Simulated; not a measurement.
# Two runs on C$_{2}$H$_{4}$CuNS

System: C$_{2}$H$_{4}$CuNS.
Method of run A: RKS PBE0-D4/def2-TZVP.

The geometry comes from this level: PBE0-D4/def2-SVP. Text and figures count atoms from 1; the logs count them from 0 in places.

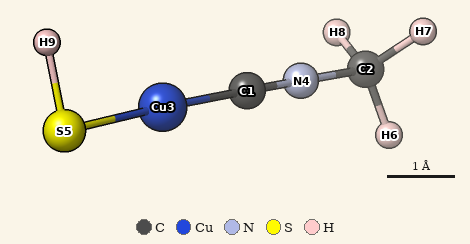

Figure 1. The structure (ball-and-stick view, seen at a tilt; atoms are numbered from 1 in the order of the input). Sticks mark near contacts.

Input, run A:
```yaml
crystal:
  periodic: [false, false, false]
  atoms:
    - {symbol: C, position_ang: [0.110359, 0.051910, -0.294417]}
    - {symbol: C, position_ang: [0.125032, 0.058909, 2.277302]}
    - {symbol: Cu, position_ang: [0.117756, 0.055714, -2.131982]}
    - {symbol: N, position_ang: [0.113975, 0.053049, 0.871888]}
    - {symbol: S, position_ang: [0.182984, 0.086841, -4.282307]}
    - {symbol: H, position_ang: [1.038101, 0.551987, 2.641277]}
    - {symbol: H, position_ang: [0.099585, -0.972496, 2.658162]}
    - {symbol: H, position_ang: [-0.751319, 0.603455, 2.658019]}
    - {symbol: H, position_ang: [-1.036473, -0.489361, -4.397954]}
basis:
  gaussian: {orbitals: def2-TZVP, initial_orbitals: start.molden}
hamiltonian: {xc: pbe0, dispersion: d4}
scf: {omitted_lower_state_checks: [starts]}
output: {orbitals: {seedname: orbitals}}
```

Launched with:
```bash
dft run in.yaml --threads 2 --pin off --events-out ev --progress --plain --max-ram 4352MiB
```

Hardware: 2 threads of AMD EPYC, 15 GiB of memory available, shared host.

Output (run A):
```
Functional definition: PBE0
  parameter a = 0.25
  parameter kappa = 0.804
  parameter beta = 0.06672455060314922
  exchange = (1 - a)*pbe_x(kappa = kappa, mu = beta*pi^2/3) + a*exact_x
  correlation = pbe_c(beta = beta)
these checks for a lower state are left out or cut short: starts
1504 factors; their error is unknown
mean field evaluation 1: about -59089.6234 eV, gradient 1.5e2 eV
mean field evaluation 2: about -59093.0121 eV, gradient 4.7e0 eV
mean field evaluation 4: about -59093.1690 eV, gradient 4.5e-1 eV
mean field evaluation 8: about -59093.1693 eV, gradient 9.7e-6 eV
mean field -59093.16927698 eV, -2171.6339161403 hartree, gradient 9.7e-6 eV, S^2 0.000000; 0 other end points of the search recorded, 0 dependent functions left out
reference -59093.16931397 eV, -2171.6339174995 hartree; 34, 34 occupied and 165, 165 virtual orbitals, 1504 factors
Total energy: -59093.31902955 eV, -2171.6394194458 hartree
Checks for a lower state left out: starts
```

The input of run B differs as follows (lines with − go, lines with + come):
```diff
-hamiltonian: {xc: pbe0, dispersion: d4}
+correlation: {method: mp2, frozen_orbitals: {C: 1, Cu: 9, H: 0, "N": 1, S: 5}}
```

How does run B compare with run A?

The total energies belong to different models, so their difference says nothing on which is more stable or more accurate. The HOMO goes from −5.57 to −7.92 eV. The LUMO goes from −1.14 to 2.36 eV.

Output (run B):
```
Functional definition: HF
  exchange = exact_x
  correlation = 0
these checks for a lower state are left out or cut short: starts
1481 factors; integrals over basis functions are off by at most 1.3e-3 eV
mean field evaluation 1: about -59021.1038 eV, gradient 3.6e1 eV
mean field evaluation 2: about -59022.4666 eV, gradient 2.3e0 eV
mean field evaluation 4: about -59022.9783 eV, gradient 1.9e0 eV
mean field evaluation 8: about -59022.9881 eV, gradient 3.8e-4 eV
mean field -59022.98808687 eV, -2169.0548049741 hartree, gradient 6.7e-6 eV, S^2 0.000000; 0 other end points of the search recorded, 0 dependent functions left out
17 core orbitals not correlated: weight in the atoms' cores, before any rotation towards them, 1.000 or more for the frozen orbitals, at most 0.000 for the correlated occupied ones
reference -59022.98808687 eV, -2169.0548049741 hartree; 17, 17 occupied and 165, 165 virtual orbitals, 1481 factors
second order -31.15380675 eV of doubles, -0.00000000 eV of singles
Total energy: -59054.14189362 eV, -2170.1996862554 hartree
Checks for a lower state left out: starts
```

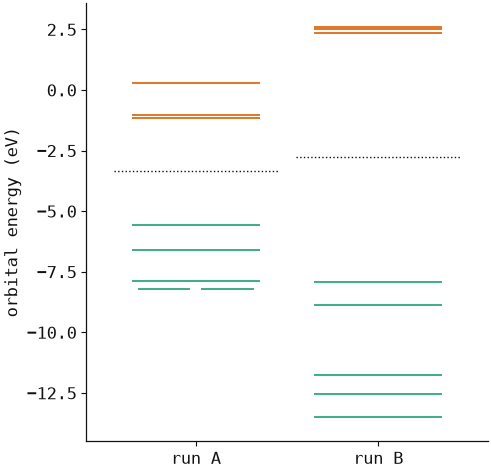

Figure 2. The five highest filled and three lowest empty orbital energies of the two runs; the dotted lines part filled from empty levels. The HOMO–LUMO gap is 4.43 eV in run A and 10.28 eV in run B.

The two runs side by side:

| quantity | run A | run B |
| --- | --- | --- |
| outcome | converged | converged |
| total energy (hartree) | −2171.639419 | −2170.199686 |
| HOMO (eV) | −5.57 | −7.92 |
| LUMO (eV) | −1.14 | 2.36 |
| basis functions | 199 | 199 |
| wall time (shared host) | 1.8 s | 1.6 s |
